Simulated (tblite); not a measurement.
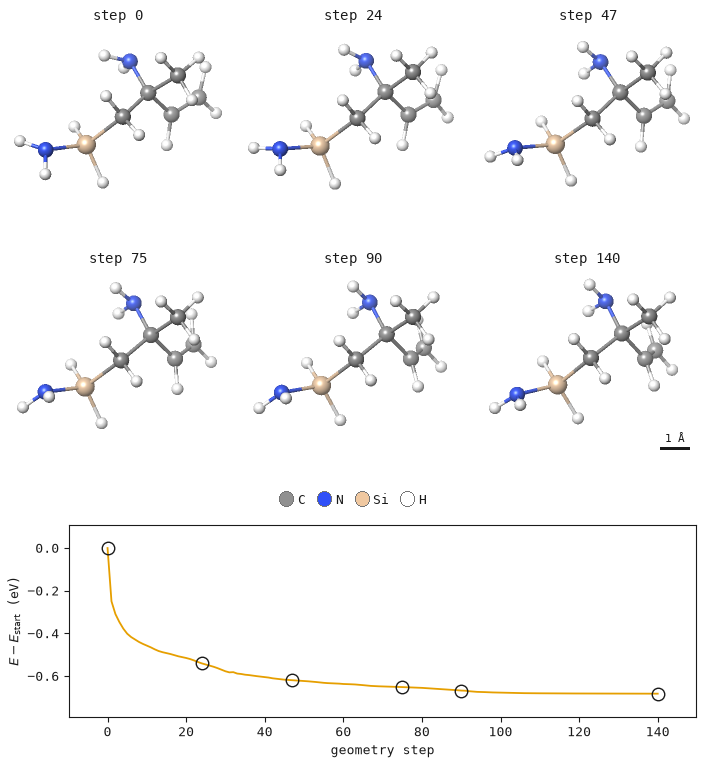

Frames of a relaxation of C$_{5}$H$_{14}$N$_{2}$Si, marked on the history of the run. A ball-and-stick model, seen from a free direction.

All numbers below come from GFN2-xTB geometry optimisation, gas phase (tblite 0.8.0). 

Describe the path.

Answer. Over 140 geometry steps the energy falls by 0.682 eV. The largest move after the best rigid fit is that of an H atom, 1.39 Å. By element the largest moves are H 1.39 Å, C 0.66 Å, N 0.36 Å, Si 0.25 Å. Near-neighbour distances that change, for instance: C–C 1.485 → 1.542 Å, N–Si 1.778 → 1.725 Å, H–N 1.056 → 1.013 Å, C–Si 1.862 → 1.900 Å. Among the angles between lasting bonds that change: C–C–H 121.9° → 114.0°, H–N–H 116.7° → 109.5°, C–C–C 115.1° → 109.2°. Among other motions, groups turn about N–Si by about 50°, C–C by about 50°, C–N by about 35°. The run took 1.2 s on 1 thread of Arm Neoverse V1 (shared host). From step 0 to 24: an H atom moves most (0.31 Å), energy −0.541 eV. From step 24 to 47: an H atom moves most (0.38 Å), energy −0.079 eV. From step 47 to 75: an H atom moves most (0.39 Å), energy −0.032 eV. From step 75 to 90: an H atom moves most (0.45 Å), energy −0.016 eV. From step 90 to 140: an H atom moves most (0.25 Å), energy −0.015 eV.
